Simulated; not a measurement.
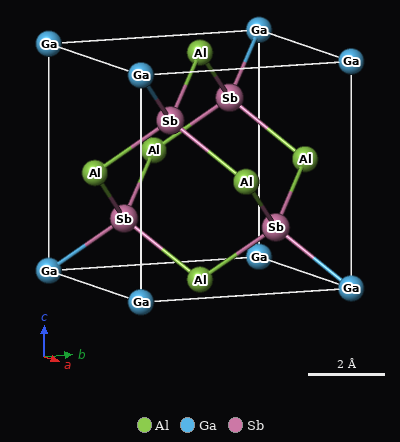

Figure 1. The structure as given in the input (ball-and-stick view of the cell of the calculation, seen slightly off an axis). An atom can appear more than once, as a periodic image. Near neighbours in the periodic cell (some may lie outside the picture): Al has 4 Sb at 2.64 Å; Ga has 4 Sb at 2.63 Å; Sb has 3 Al at 2.64 Å and 1 Ga at 2.63 Å.

Run report: Al$_{3}$GaSb$_{4}$, geometry relaxation

- system: Al$_{3}$GaSb$_{4}$ (P-43m, 8 atoms in the cell)
- method: DFT LDA, scalar-relativistic, plane waves, PAW, no spin polarisation

It belongs to a series of runs on one base structure; here: cell and atoms relaxed tightly for response.

The input
```yaml
crystal:
  lattice:
    - [6.0936889456, 0.0, 0.0]
    - [0.0, 6.0936889456, 0.0]
    - [0.0, 0.0, 6.0936889456]
  atoms:
    - { symbol: Al, position: [0.5, 0.5, 0.0] }
    - { symbol: Al, position: [0.5, 0.0, 0.5] }
    - { symbol: Al, position: [0.0, 0.5, 0.5] }
    - { symbol: Ga, position: [0.0, 0.0, 0.0] }
    - { symbol: Sb, position: [0.7508692135, 0.7508692135, 0.2491307865] }
    - { symbol: Sb, position: [0.7508692135, 0.2491307865, 0.7508692135] }
    - { symbol: Sb, position: [0.2491307865, 0.7508692135, 0.7508692135] }
    - { symbol: Sb, position: [0.2491307865, 0.2491307865, 0.2491307865] }
basis:
  ecutwfc: 420
kpoints:
  mp_grid: { grid: [6, 6, 6] }
hamiltonian:
  xc: lda
scf:
  occupations: { method: fixed }
output:
  forces: true
  stress: true
  eigenvalues: true
relax:
  adjacent_minimum: "off"
  f_tol: 0.001
  max_steps: 60
  cell: { stress_tol: 0.01 }
```

Machine: 4 threads of Arm Neoverse V1, 24 GiB of memory available, shared host.

Run as:
```bash
dft run input.yaml --threads 4 --pin off --max-ram 12288MiB --backend cpu --events-out ev --progress --plain --runs-dir out
```

Log
```
Engine: dft, aarch64-unknown-linux-gnu
Pseudopotentials: kind: paw
Pseudopotential: Al, paw, valence charge 3, recommended cutoff 420 eV (normal), Al.paw
Pseudopotential: Ga, paw, valence charge 13, recommended cutoff 420 eV (normal), Ga.paw
Pseudopotential: Sb, paw, valence charge 15, recommended cutoff 420 eV (normal), Sb.paw
Functional definition: SPW92
  exchange = slater_x
  correlation = pw_c
Crystal: 8 atoms, lattice volume = 226.277 Å³
Basis set: ecut = 420 eV, 4385 PW (Γ)
Bands: 50, of which v1, the nominal top of the filled ones, is band 41 counted from 1 (40 counted from 0)
Symmetry: 24 space group operations
Space group: P-43m (ITA 215), of the structure as read, at distance tolerance 6.1e-5 Å
k-points: 20 of 216 (time reversal used)
Non-local potential: Al, projectors of the file, l = 0: 2, l = 1: 2, l = 2: 1
Non-local potential: Ga, projectors of the file, l = 0: 2, l = 1: 2, l = 2: 3, l = 3: 1
Non-local potential: Sb, projectors of the file, l = 0: 2, l = 1: 2, l = 2: 2, l = 3: 2
PAW form: soft (Blöchl's): semilocal exchange-correlation on the pseudo side does not see the compensation charge
PAW frozen core: Al, regenerated for the run's functional, and the local potential with it (the file was generated under x = pbe(κ = 0.804, μ = 0.2195149727645171), c = pbe(β = 0.06672455060314922))
PAW frozen core: Ga, regenerated for the run's functional, and the local potential with it (the file was generated under x = pbe(κ = 0.804, μ = 0.2195149727645171), c = pbe(β = 0.06672455060314922))
PAW frozen core: Sb, regenerated for the run's functional, and the local potential with it (the file was generated under x = pbe(κ = 0.804, μ = 0.2195149727645171), c = pbe(β = 0.06672455060314922))
PAW one-centre angular grid: Al, 110 points (default); XC on 64 Gauss nodes
PAW one-centre angular grid: Ga, 590 points (default); XC on 64 Gauss nodes
PAW one-centre angular grid: Sb, 590 points (default); XC on 64 Gauss nodes
Initial density: superposition of atomic densities (neutral atoms: chi_scale 0, normalization atom), corrected by the library's trained network
Initial wavefunctions: pseudopotential atomic-orbital guess
Functional: x = slater, c = lda
SCF iter   1: F=—  HF=-30590.025556 eV  |F-HF|=—  |Δ(HF+E_count)|=         —  Δρ=5.60e-3  dr2=3.27e-2  ethr=1.77e-3  ⟨swp⟩=5.1  Hψ=3725  notcnv=0  defer=109
preconditioner: auto → Resta (q_TF=auto, 2.304 Å⁻¹)  ε∞=3.5  [insulator: Δε(μ)=0.411 eV  Ē_g=10.057 eV  n_scr=32 (ndim 8)  ℏωp=16.0 eV  f_vac=0.025  ε∞_Penn≈3.5]
SCF iter   2: F=—  HF=-30590.017959 eV  |F-HF|=—  |Δ(HF+E_count)|=   7.60e-3  Δρ=2.77e-3  dr2=8.77e-3  ethr=3.99e-5  ⟨swp⟩=2.9  Hψ=1865  notcnv=0  defer=132
SCF iter   3: F=—  HF=-30590.016999 eV  |F-HF|=—  |Δ(HF+E_count)|=   9.60e-4  Δρ=4.60e-4  dr2=4.47e-4  ethr=1.07e-5  ⟨swp⟩=3.0  Hψ=1796  notcnv=0  defer=132
SCF iter   4: F=—  HF=-30590.016953 eV  |F-HF|=—  |Δ(HF+E_count)|=   4.65e-5  Δρ=2.24e-4  dr2=1.20e-4  ethr=5.45e-7  ⟨swp⟩=2.0  Hψ=1381  notcnv=0  defer=127
SCF iter   5: F=—  HF=-30590.016905 eV  |F-HF|=—  |Δ(HF+E_count)|=   4.72e-5  Δρ=6.57e-5  dr2=1.63e-5  ethr=1.47e-7  ⟨swp⟩=2.0  Hψ=1309  notcnv=0  defer=88
SCF iter   6: F=—  HF=-30590.016888 eV  |F-HF|=—  |Δ(HF+E_count)|=   1.75e-5  Δρ=2.15e-5  dr2=1.59e-6  ethr=1.99e-8  ⟨swp⟩=2.0  Hψ=1348  notcnv=0  defer=77
SCF iter   7: F=-30590.016888 eV  HF=-30590.016888 eV  |F-HF|=1.30e-8  |Δ(HF+E_count)|=   1.94e-7  Δρ=4.42e-6  dr2=5.61e-8  ethr=1.22e-10  ⟨swp⟩=12.8  Hψ=5826  notcnv=0
SCF 1 converged in 7 iterations: F = -30590.016888 eV  dr2 = 5.61e-8
  greatest PAW one-centre occupation: 0.998 electrons in one spin orbital (limit 2), on the Sb atom at site 5 (counted from 0), in its partial waves of l = 2
relax step   1: F+E_penalty+E_count = -30590.01688811 eV  Δ(F+E_penalty+E_count) = +0.000e0 eV  max|allowed force component| = 5.996e-4 eV/Å  Δτ_max = 0.0000 Å  P = -0.001 GPa  Ω = 226.277 Å³  (7 SCF iters, dr2 threshold 1.00e-7 eV, accepted)
Initial density: handed on by an earlier stage of this run
Initial wavefunctions: pseudopotential atomic-orbital guess (no wavefunctions were taken with the density)
iter 1 solved again at ethr=5.22e-7 eV; its pass at ethr=3.10e-3 eV (dr2=4.28e-4 eV) is discarded
SCF iter   1: F=—  HF=-30590.016905 eV  |F-HF|=—  |Δ(HF+E_count)|=         —  Δρ=4.68e-6  dr2=6.61e-8  ethr=5.22e-7  ⟨swp⟩=3.0  Hψ=5815  notcnv=0  defer=128
eigensolver tolerance schedule: the retry pair's looser diagonalisation over-reported the residual by 6471.76 of it (diagonalisation noise at an unbounded share of the residual, at the tolerance the schedule requests for it); recorded, not acted on — ethr = c·dr2/N_el stays at c = 1.0e-1
preconditioner: auto → Resta (q_TF=auto, 2.304 Å⁻¹)  ε∞=3.5  [insulator: Δε(μ)=0.432 eV  Ē_g=10.050 eV  n_scr=32 (ndim 8)  ℏωp=16.0 eV  f_vac=0.015  ε∞_Penn≈3.5]
SCF iter   2: F=—  HF=-30590.016888 eV  |F-HF|=—  |Δ(HF+E_count)|=   1.68e-5  Δρ=2.88e-6  dr2=2.53e-8  ethr=8.06e-11  ⟨swp⟩=3.4  Hψ=2141  notcnv=0  defer=107
SCF iter   3: F=—  HF=-30590.016888 eV  |F-HF|=—  |Δ(HF+E_count)|=   6.85e-9  Δρ=1.18e-6  dr2=5.34e-9  ethr=3.09e-11  ⟨swp⟩=2.0  Hψ=1314  notcnv=0  defer=107
SCF iter   4: F=—  HF=-30590.016888 eV  |F-HF|=—  |Δ(HF+E_count)|=   2.48e-9  Δρ=6.52e-7  dr2=7.39e-10  ethr=6.51e-12  ⟨swp⟩=2.0  Hψ=1283  notcnv=0  defer=107
SCF iter   5: F=—  HF=-30590.016888 eV  |F-HF|=—  |Δ(HF+E_count)|=  4.84e-10  Δρ=2.98e-7  dr2=2.50e-10  ethr=1.00e-12  ⟨swp⟩=2.1  Hψ=1434  notcnv=0  defer=107
SCF iter   6: F=—  HF=-30590.016888 eV  |F-HF|=—  |Δ(HF+E_count)|=  5.82e-11  Δρ=9.16e-8  dr2=2.50e-11  ethr=1.00e-12  ⟨swp⟩=2.0  Hψ=1028  notcnv=0  defer=107
SCF iter   7: F=—  HF=-30590.016888 eV  |F-HF|=—  |Δ(HF+E_count)|=  3.64e-12  Δρ=2.73e-8  dr2=3.25e-12  ethr=1.00e-12  ⟨swp⟩=14.1  Hψ=6101  notcnv=0
SCF iter   8: F=-30590.016888 eV  HF=-30590.016888 eV  |F-HF|=1.09e-11  |Δ(HF+E_count)|=  1.46e-11  Δρ=1.01e-8  dr2=4.10e-13  ethr=1.00e-12  ⟨swp⟩=5.0  Hψ=3448  notcnv=0
SCF 2 converged in 8 iterations: F = -30590.016888 eV  dr2 = 4.10e-13
  greatest PAW one-centre occupation: 0.998 electrons in one spin orbital (limit 2), on the Sb atom at site 6 (counted from 0), in its partial waves of l = 2
relax step   2: F+E_penalty+E_count = -30590.01688812 eV  Δ(F+E_penalty+E_count) = -5.555e-9 eV  max|allowed force component| = 5.945e-4 eV/Å  Δτ_max = 0.0000 Å  P = -0.001 GPa  Ω = 226.277 Å³  stress off target by 1.48e-3 GPa  SCF on the basis re-selected at this cell (its energy is not comparable with the rows above)  (8 SCF iters)
```

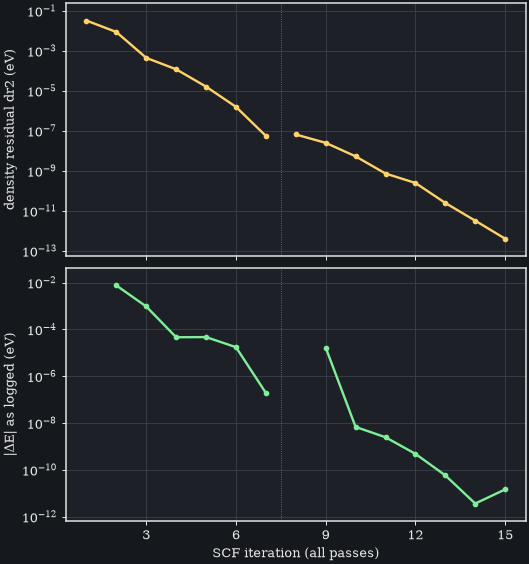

Figure 2. Convergence of the self-consistent field: density residual dr2 and size of the energy change against the SCF iteration. The dotted lines part the SCF passes of the relaxation: geometry steps, rejected trials and re-solves on a re-selected basis. The passes take 7 and 8 iterations.

```
basis re-selected at this cell: Δ(F+E_penalty+E_count) = -5.555e-9 eV, ΔP = +0.000 GPa vs the last step (what re-selecting the basis moved, of the pressure what is left beyond the Pulay correction that the steps carried, after the strain that the cell walked since its last selection, with what the two solves' SCF thresholds leave and, on support functions, any second-order correction that the steps lacked; it is no measure of the basis error at this ecutwfc). This SCF's stress stands 1.48e-3 GPa from its target on what of the cell is left free (relax.cell.stress_tol is 1.00e-2 GPa) and its largest allowed force component is 5.94e-4 eV/Å (relax.f_tol is 1.00e-3 eV/Å): within both
SCF converged after 8 iterations
Free energy (F): -30590.016888 eV
Harris-Foulkes:  -30590.016888 eV  (|F-HF|=1.09e-11)
Internal energy: -30590.016888 eV  (E = F + TS)
E sigma→0 (E₀):  -30590.016888 eV
Fermi energy:    6.536203 eV
--- Per-component energies (eV) ---
  E_band       = -890.205425
  E_kinetic    = 1020.848911
  E_local      = -10123.018999  (includes V_loc(G=0)·N_el)
  E_nonlocal   = 1930.549031
  E_hartree    = 4617.746472
  E_xc         = -737.208829
  E_vxc        = -534.667360  (∫ρ·V_xc dr)
  E_paw        = -20955.886991  (= ΣΔE_a)
  E_vpaw       = -2419.409839  (= ΣTr[D̂ρ^β])
  E_aug_tail   = -0.000147  (compensation charges beyond the density's cutoff)
  E_ewald      = -6347.177259
  E_core_change = 4.130924  (= ΣΔE_core)
  E_smearing   = -0.000000  (= −TS)
  E_closure    = -0.000000  (closes the sum)
  Σ components = -30590.016888   (vs F -30590.016888, Δ=0.00e0)
--- Forces (eV/Å), atoms counted from 1 ---
  atom   1  Al    -0.00000000    -0.00000000    -0.00000000
  atom   2  Al    -0.00000000     0.00000000    -0.00000000
  atom   3  Al    -0.00000000     0.00000000     0.00000000
  atom   4  Ga    -0.00000000     0.00000000     0.00000000
  atom   5  Sb     0.00059450     0.00059450    -0.00059450
  atom   6  Sb     0.00059450    -0.00059450     0.00059450
  atom   7  Sb    -0.00059450     0.00059450     0.00059450
  atom   8  Sb    -0.00059450    -0.00059450    -0.00059450
  max |Σ_I F_I| component: 3.70e-17 eV/Å
--- Stress (GPa, compression-positive) ---
       -0.001483      -0.000000       0.000000
       -0.000000      -0.001483      -0.000000
        0.000000      -0.000000      -0.001483
  P = ⅓ Tr σ = -0.0015 GPa (-0.015 kbar)
--- Band table (eV; the first three rows and the last of 20) ---
  k-point 0: bands = ["-21.7369", "-21.7302", "-21.7302", "-21.7302", "-21.7234", "-21.7234", "-21.7182", "-21.7182", "-21.7182", "-21.7143", "-21.7143", "-21.7143", "-21.6977", "-21.6977", "-21.6977", "-21.6966", "-21.6966", "-21.6926", "-21.6926", "-21.6926", "-8.3836", "-8.3836", "-8.3836", "-8.3368", "-8.3368", "-4.5540", "-2.4047", "-2.4047", "-2.4047", "0.0936", "0.9009", "0.9009", "4.1975", "4.1975", "4.1975", "4.2207", "4.2207", "4.2207", "6.5362", "6.5362", "6.5362", "7.2019", "7.6736", "7.6736", "7.6736", "7.9457", "7.9457", "7.9780", "9.5881", "9.5881"]
  k-point 1: bands = ["-21.7364", "-21.7306", "-21.7300", "-21.7300", "-21.7231", "-21.7228", "-21.7186", "-21.7181", "-21.7181", "-21.7149", "-21.7145", "-21.7145", "-21.6976", "-21.6974", "-21.6974", "-21.6967", "-21.6963", "-21.6929", "-21.6929", "-21.6929", "-8.3838", "-8.3837", "-8.3837", "-8.3368", "-8.3367", "-4.4650", "-2.6765", "-2.3962", "-2.3962", "0.2379", "0.9529", "1.1933", "3.9343", "3.9776", "4.0366", "4.0366", "4.3075", "4.3075", "5.6196", "6.2388", "6.2388", "7.4983", "7.9510", "8.1255", "8.1255", "8.2773", "8.4294", "8.7028", "9.3380", "10.0107"]
  k-point 2: bands = ["-21.7352", "-21.7316", "-21.7297", "-21.7297", "-21.7222", "-21.7211", "-21.7195", "-21.7179", "-21.7179", "-21.7164", "-21.7150", "-21.7150", "-21.6975", "-21.6969", "-21.6968", "-21.6968", "-21.6956", "-21.6937", "-21.6935", "-21.6935", "-8.3840", "-8.3839", "-8.3839", "-8.3368", "-8.3365", "-4.2043", "-3.2217", "-2.3789", "-2.3789", "0.4210", "1.0711", "2.0097", "3.4993", "3.5538", "3.7554", "3.7554", "4.3580", "4.5930", "4.5930", "5.6416", "5.6416", "7.6969", "8.5624", "8.7241", "9.2498", "9.2498", "9.3357", "9.6008", "9.8017", "10.9652"]
  k-point 19: bands = ["-21.7330", "-21.7309", "-21.7309", "-21.7309", "-21.7201", "-21.7201", "-21.7201", "-21.7197", "-21.7197", "-21.7157", "-21.7157", "-21.7157", "-21.6971", "-21.6971", "-21.6971", "-21.6949", "-21.6949", "-21.6949", "-21.6933", "-21.6933", "-8.3850", "-8.3850", "-8.3850", "-8.3361", "-8.3361", "-3.2569", "-3.0066", "-3.0066", "-3.0066", "0.3311", "0.9366", "0.9366", "0.9366", "5.5351", "5.5351", "5.5351", "5.5684", "5.5684", "5.5684", "5.5825", "5.5825", "6.9682", "7.8266", "7.8266", "7.8266", "10.2134", "10.2134", "10.2134", "10.2527", "10.2527"]
--- Relaxed structure (1 steps of the walk, 1 accepted, 1 SCFs on fresh bases) ---
  F+E_penalty+E_count = -30590.01688812 eV   max|allowed force component| = 5.945e-4 eV/Å   (the final SCF, on the basis selected at the relaxed cell)
  cell:  # Å, volume = 226.2772 Å³
    - [6.0936889456, 0.0, 0.0]
    - [0.0, 6.0936889456, 0.0]
    - [0.0, 0.0, 6.0936889456]
  atoms:
    - { symbol: Al, position: [0.5, 0.5, 0.0] }
    - { symbol: Al, position: [0.5, 0.0, 0.5] }
    - { symbol: Al, position: [0.0, 0.5, 0.5] }
    - { symbol: Ga, position: [0.0, 0.0, 0.0] }
    - { symbol: Sb, position: [0.7508692134999999, 0.7508692134999999, 0.24913078649999998] }
    - { symbol: Sb, position: [0.7508692134999999, 0.24913078649999998, 0.7508692134999999] }
    - { symbol: Sb, position: [0.24913078649999998, 0.7508692134999999, 0.7508692134999999] }
    - { symbol: Sb, position: [0.24913078649999998, 0.24913078649999998, 0.24913078649999998] }
```

Trajectory as extended XYZ (Å, eV, eV/Å), 2 frames, from step=1 to step=2
```
8
Lattice="6.0937 0.0000 0.0000 0.0000 6.0937 0.0000 0.0000 0.0000 6.0937" Properties=species:S:1:pos:R:3:forces:R:3 step=1 energy=-30590.01689 pressure_GPa=-0.00
Al    3.0468    3.0468    0.0000    0.0000   0.0000   0.0000
Al    3.0468    0.0000    3.0468    0.0000   0.0000   0.0000
Al    0.0000    3.0468    3.0468    0.0000   0.0000   0.0000
Ga    0.0000    0.0000    0.0000    0.0000   0.0000   0.0000
Sb    4.5756    4.5756    1.5181    0.0006   0.0006  -0.0006
Sb    4.5756    1.5181    4.5756    0.0006  -0.0006   0.0006
Sb    1.5181    4.5756    4.5756   -0.0006   0.0006   0.0006
Sb    1.5181    1.5181    1.5181   -0.0006  -0.0006  -0.0006
8
Lattice="6.0937 0.0000 0.0000 0.0000 6.0937 0.0000 0.0000 0.0000 6.0937" Properties=species:S:1:pos:R:3:forces:R:3 step=2 energy=-30590.01689 pressure_GPa=-0.00
Al    3.0468    3.0468    0.0000    0.0000   0.0000   0.0000
Al    3.0468    0.0000    3.0468    0.0000   0.0000   0.0000
Al    0.0000    3.0468    3.0468    0.0000   0.0000   0.0000
Ga    0.0000    0.0000    0.0000    0.0000   0.0000   0.0000
Sb    4.5756    4.5756    1.5181    0.0006   0.0006  -0.0006
Sb    4.5756    1.5181    4.5756    0.0006  -0.0006   0.0006
Sb    1.5181    4.5756    4.5756   -0.0006   0.0006   0.0006
Sb    1.5181    1.5181    1.5181   -0.0006  -0.0006  -0.0006
```

Summary

- outcome: converged
- space group (tolerance 0.01 Å): P-43m (215)
- electrons treated: 82
- free energy: −30590.0169 eV
- Fermi energy: 6.536 eV
- gap on the k-point mesh: 0.43 eV
- pressure: 0.00 GPa
- final volume: 226.28 Å³
- largest force (length of the vector) at the end: 0.001 eV/Å
- final cell: a = 6.094 Å, b = 6.094 Å, c = 6.094 Å, α = 90.00°, β = 90.00°, γ = 90.00°
- wall time: 19 s (CPU time 71 s)
- peak memory: 0.62 GiB
